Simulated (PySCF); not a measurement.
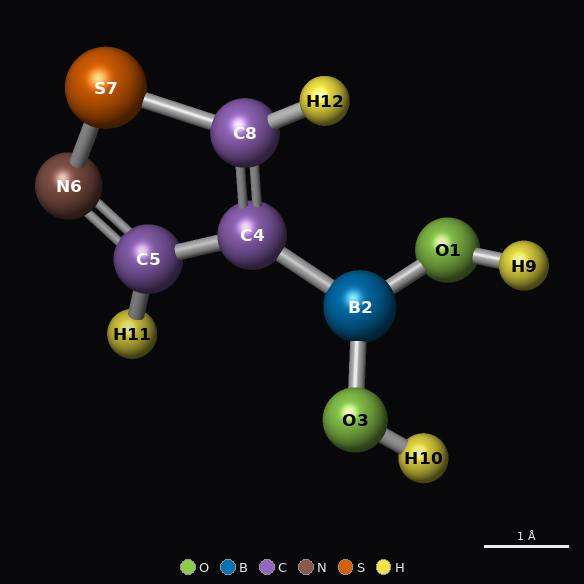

The atoms are numbered. Geometry: a frame of a GFN2-xTB molecular-dynamics simulation, not a minimum.

Give the bond lengths.

```
  bond  length (Å)     order
 O1–B2       1.277    single
 O1–H9       1.017    single
 B2–O3       1.370    single
 B2–C4       1.554    single
O3–H10       0.971    single
 C4–C5       1.397  aromatic
 C4–C8       1.395  aromatic
 C5–N6       1.298  aromatic
C5–H11       1.133    single
 N6–S7       1.637  aromatic
 S7–C8       1.761  aromatic
C8–H12       1.180    single
```

Timing: the PBE0/pcSseg-1 NMR shielding run behind this (12 atoms in its input) took 63 s (wall time) on one thread (processor not recorded).
